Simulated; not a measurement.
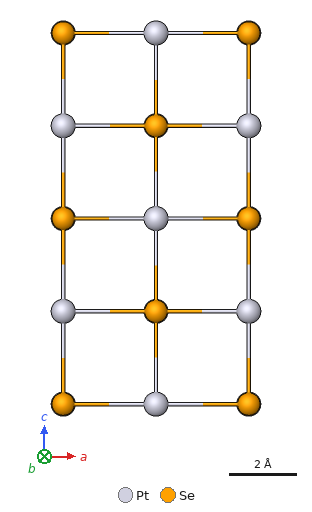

Crystalline PtSe (a generated structure, set up in Fm-3m), before the relaxation. The picture is a ball-and-stick view of the conventional cell (4 times the calculation's cell), repeated 1 × 1 × 2 with one cell outlined, seen along the b axis. Lengths and directions refer to the drawn axes.

The run lets cell and atoms move.

Method: Kohn-Sham DFT of a periodic cell, PBE, built-in PAW.

The input:
```yaml
crystal:
  lattice:
    - [0.0, 2.79841113, 2.79841113]
    - [2.79841113, 0.0, 2.79841113]
    - [2.79841113, 2.79841113, 0.0]
  atoms:
    - { symbol: Pt, position: [0.5, 0.5, 0.5] }
    - { symbol: Se, position: [0.0, 0.0, 0.0] }
hamiltonian:
  xc: pbe
  pseudopotentials: { kind: paw }
kpoints:
  mp_grid: { grid: [8, 8, 8] }
scf:
  occupations: { method: fermi_dirac, width: 0.05 }
output:
  forces: true
  stress: true
  eigenvalues: true
relax:
  f_tol: 0.01
  max_steps: 40
  cell: { stress_tol: 0.05, p_target: 10.0 }
```

Run as
```bash
dft run input.yaml --threads 2 --pin off --max-ram 5632MiB --backend cpu --events-out ev --progress --plain --runs-dir out
```

### What does the optimiser find from here?

The atoms keep their places relative to the cell (all moves are under 0.005 Å). The volume changes by −21.0 %, with a = b = c 5.597 → 5.174 Å (−7.5 %). Among the contacts that change: Pt–Se 2.798 → 2.587 Å. The space group stays Fm-3m (No. 225). After 4 accepted moves (5 points after the start) the energy has fallen by 152 meV per atom. With the target pressure of 10 GPa, the enthalpy E + pV changes by −439 meV per atom. All forces vanish by symmetry, so only the cell relaxes. The pressure goes from −14.48 to 9.99 GPa. At 1 point the geometry stayed and the basis and grid were re-selected for the new cell (energy shift of 1.2 meV per atom at most each time).

The end point in the same view:

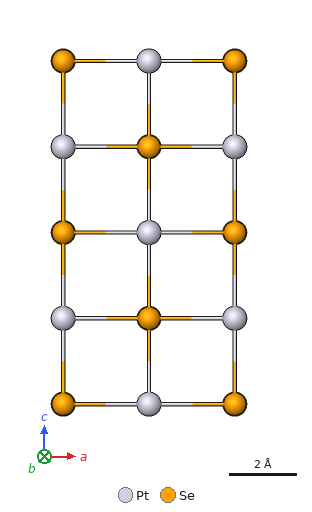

Run time: the PBE cell relaxation behind this (2 atoms in its input) took 5.2 s of wall time on 2 threads of Intel Xeon Platinum 8375C (Ice Lake), with a peak memory of 0.38 GiB. The host was shared with other jobs. The program was a development build.
